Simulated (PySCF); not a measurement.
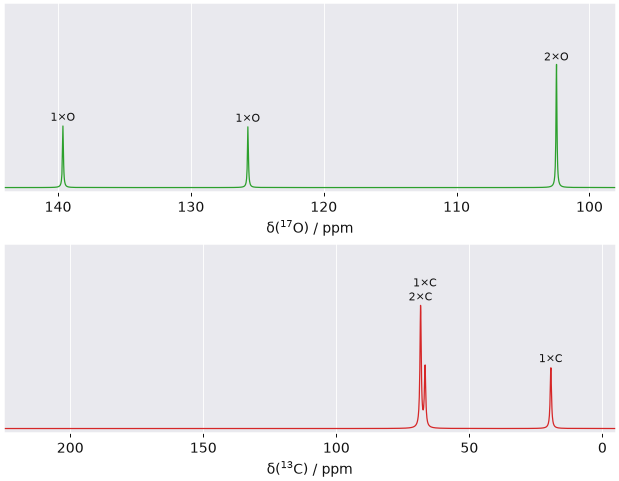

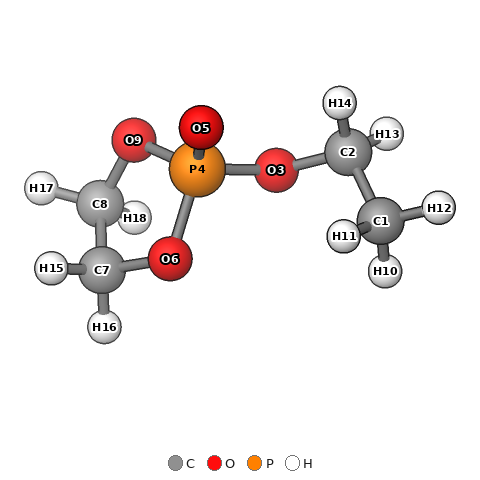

Spectrum and numbered structure of C₄H₉O₄P (2-ethoxy-2-oxo-1,3,2-dioxaphospholane), SMILES CCOP1(=O)OCCO1. GIAO shifts, PBE0/pcSseg-1 (IEF-PCM dichloromethane) in PySCF, at a PBE0-D3(BJ)/def2-SVP geometry (no frequency check), against H₂O for ¹⁷O and TMS for ¹³C computed at the same level (¹⁷O: a single water molecule, while the usual scale starts at liquid water and gives values some tens of ppm lower). fully decoupled, line heights follow the number of nuclei, widths are arbitrary (no quadrupolar broadening); values of one conformer, averaged over nuclei that symmetry, rotation about single bonds or ring flips exchange, these motions taken as fast; other conformers aren't averaged in.

> Which atoms give which ¹⁷O line?

```
δ (ppm)  nuclei   atoms
  139.6       1      O5
  125.7       1      O3
  102.5       2  O6, O9
```

> Which atoms give which ¹³C line?

```tsv
δ (ppm)	nuclei	atoms
68.3	2	C7, C8
66.7	1	C2
19.4	1	C1
```

The order of signals that lie close, as those under 2 ppm apart, is within the error of the method.

Time and hardware: the PBE0/pcSseg-1 NMR shielding run behind this (18 atoms in its input) took 34 s of wall time on one thread of Arm Neoverse V1, with a peak memory of 1.2 GiB. The host was shared with other jobs.
